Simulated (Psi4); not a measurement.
**M06-L/6-31G(d) (spherical functions, ints tolerance 1e-08, sweep point 4) run of CH6B2O (SMILES BB(C)O)**

What is the vertical ionisation energy of CH6B2O at M06-L/6-31G* (spherical functions, ints tolerance 1e-08, sweep point 4)? 

Program for the calculation: Psi4 1.11.

4 further runs of the same task are left out: 4 set aside as unsound or not needed. Runs told in other sessions of the task aren't counted.

### Step 1. The structure to begin with

The species is CH6B2O (10 atoms), meant as a singlet with charge 0. SMILES: `BB(C)O`. Geometry: relaxed at PBE0-D4/def2-TZVP. This is one conformer, not always the lowest.

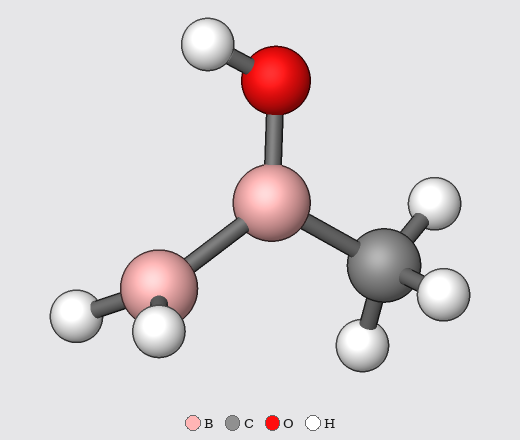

Viewed from a chosen angle; boron pink, carbon grey, oxygen red, hydrogen white.

### Step 2. The energy at M06-L/6-31G(d) (spherical functions, ints tolerance 1e-08, sweep point 4)

Input file job.dat:

```
memory 1600 mb

molecule geom {
  B     -2.18716902     1.56242556    -1.17559862
  B      0.54688674     0.08673843    -0.51211578
  C      0.71299367    -1.57735440     1.95057531
  O      2.70722165     0.22260974    -1.92355222
  H     -3.79910540     0.58978352    -2.44190410
  H     -2.72196151     3.58840094    -0.30651358
  H     -1.03273533    -2.59081452     2.39220430
  H      2.26842724    -2.93379981     1.84380578
  H      1.08224615    -0.32975721     3.56534628
  H      2.58004308     1.28463582    -3.38695613
  units au
  symmetry c1
}

set basis 6-31G*
set reference rks
set puream true
set scf_type direct
set dft_radial_points 99
set dft_spherical_points 590
set ints_tolerance 1e-08
set maxiter 60

energy("m06-l")
```

Command:

```console
psi4 job.dat job.out -n 1
```

job.out (excerpt; [...] marks lines left out):

```text
[...]
  Running in c1 symmetry.
[...]
  Nuclear repulsion =   97.142584370035763
[...]
  Multiplicity = 1
[...]
  Nalpha       = 15
  Nbeta        = 15
[...]
    Number of basis functions: 68
[...]
   @DF-RKS iter   1:  -166.31727424208583   -5.15498e-01   1.17210e-02 DIIS/ADIIS
[...]
   @RKS iter  12:  -166.62260916836283   -1.85744e-09   9.44061e-07 DIIS
[...]
    Orbital Energies [Eh]
    ---------------------
    Doubly Occupied:
       1A    -18.994012     2A    -10.021173     3A     -6.635952
       4A     -6.635095     5A     -0.998540     6A     -0.656791
       7A     -0.512709     8A     -0.473488     9A     -0.371681
      10A     -0.364712    11A     -0.348770    12A     -0.329831
      13A     -0.318400    14A     -0.300346    15A     -0.232330
[...]
  @RKS Final Energy:  -166.62260916836283
   => Energetics <=
    Nuclear Repulsion Energy =             97.1425843700357632
    One-Electron Energy =                -417.1962550708321942
    Two-Electron Energy =                 177.8558247473106917
    DFT Exchange-Correlation Energy =     -24.4247632148770784
    Empirical Dispersion Energy =           0.0000000000000000
    VV10 Nonlocal Energy =                  0.0000000000000000
    Total Energy =                       -166.6226091683628283
[...]
 Multipole Moments:
 ------------------------------------------------------------------------------------
     Multipole            Electronic (a.u.)      Nuclear  (a.u.)        Total (a.u.)
 ------------------------------------------------------------------------------------
 L = 1.  Multiply by 2.5417464519 to convert [e a0] to [Debye]
 Dipole X            :          1.1170216           -1.1006467            0.0163748
 Dipole Y            :          1.3705953           -1.1100459            0.2605495
 Dipole Z            :         -2.8498226            2.5257598           -0.3240627
 Magnitude           :                                                    0.4161380
[...]
```

It took 25 s on 1 thread of AMD EPYC 9R45 (Zen 5), shared host; peak memory 1.1 GiB.

### Step 3. The doublet cation

Input file job.inp:

```
memory 1600 MB

molecule {
  1 2
  B     -2.18716902     1.56242556    -1.17559862
  B      0.54688674     0.08673843    -0.51211578
  C      0.71299367    -1.57735440     1.95057531
  O      2.70722165     0.22260974    -1.92355222
  H     -3.79910540     0.58978352    -2.44190410
  H     -2.72196151     3.58840094    -0.30651358
  H     -1.03273533    -2.59081452     2.39220430
  H      2.26842724    -2.93379981     1.84380578
  H      1.08224615    -0.32975721     3.56534628
  H      2.58004308     1.28463582    -3.38695613
  units bohr
  symmetry c1
}

set {
  basis 6-31G*
  reference uks
  puream true
  scf_type direct
  dft_radial_points 99
  dft_spherical_points 590
  ints_tolerance 1e-08
  maxiter 100
}

e_tot, wfn = energy("m06-l", return_wfn=True)
```

Command:

```console
psi4 job.inp job.out -n 1
```

job.out (excerpt; [...] marks lines left out):

```text
[...]
  Running in c1 symmetry.
[...]
  Nuclear repulsion =   97.142584370035763
[...]
  Multiplicity = 2
[...]
  Nalpha       = 15
  Nbeta        = 14
[...]
    Number of basis functions: 68
[...]
   @DF-UKS iter   1:  -166.05624633196169   -2.54470e-01   9.98304e-03 DIIS/ADIIS
[...]
   @UKS iter  12:  -166.26646882102787   -7.30718e-08   9.82816e-07 DIIS
[...]
   @S^2 Observed:                7.530447539E-01
[...]
    Orbital Energies [Eh]
    ---------------------
    Alpha Occupied:
       1A    -19.267896     2A    -10.273872     3A     -6.941293
       4A     -6.929203     5A     -1.264251     6A     -0.908384
       7A     -0.771803     8A     -0.750112     9A     -0.634752
      10A     -0.609791    11A     -0.604321    12A     -0.576202
      13A     -0.563138    14A     -0.549980    15A     -0.523564
    Alpha Virtual:
      16A     -0.322879    17A     -0.262691    18A     -0.122171
      19A     -0.062669    20A     -0.048438    21A     -0.046759
      22A     -0.034850    23A     -0.011964    24A      0.015184
      25A      0.046410    26A      0.084640    27A      0.208592
[...]
  @UKS Final Energy:  -166.26646882102787
   => Energetics <=
    Nuclear Repulsion Energy =             97.1425843700357632
    One-Electron Energy =                -409.4517745501336776
    Two-Electron Energy =                 170.0929853504660514
    DFT Exchange-Correlation Energy =     -24.0502639913960081
    Empirical Dispersion Energy =           0.0000000000000000
    VV10 Nonlocal Energy =                  0.0000000000000000
    Total Energy =                       -166.2664688210278712
  UHF NO Occupations:
  HONO-2 :   13  A 1.9997260
  HONO-1 :   14  A 1.9991243
[...]
 Multipole Moments:
 ------------------------------------------------------------------------------------
     Multipole            Electronic (a.u.)      Nuclear  (a.u.)        Total (a.u.)
 ------------------------------------------------------------------------------------
 L = 1.  Multiply by 2.5417464519 to convert [e a0] to [Debye]
 Dipole X            :          0.3716231           -1.1006467           -0.7290236
 Dipole Y            :          1.5948299           -1.1100459            0.4847840
 Dipole Z            :         -2.7565588            2.5257598           -0.2307990
 Magnitude           :                                                    0.9054055
[...]
```

Run time: 34 s. Hardware: 1 thread of AMD EPYC 9R45 (Zen 5), shared host; peak memory 1.1 GiB.

### Step 4. What came out

At M06-L/6-31G* (spherical functions, ints tolerance 1e-08, sweep point 4):

| quantity | value |
| --- | --- |
| singlet CH6B2O: total energy | -166.62261 Eh |
| singlet CH6B2O: dipole moment | 1.06 D |
| singlet CH6B2O: HOMO energy | -6.32 eV |
| singlet CH6B2O: LUMO energy | -1.91 eV |
| singlet CH6B2O: HOMO–LUMO gap | 4.42 eV |
| doublet cation: total energy | -166.26647 Eh |
| doublet cation: HOMO energy (highest over α and β) | -14.25 eV |
| doublet cation: LUMO energy (lowest over α and β) | -12.92 eV |
| doublet cation: ⟨S²⟩ | 0.753 |
| vertical ionisation energy (to the doublet cation) | 9.691 eV |

What this shows: The vertical ionisation energy comes to 9.69 eV (223 kcal/mol). −ε(HOMO) before ionisation, 6.32 eV, is 3.37 eV below this ionisation energy.
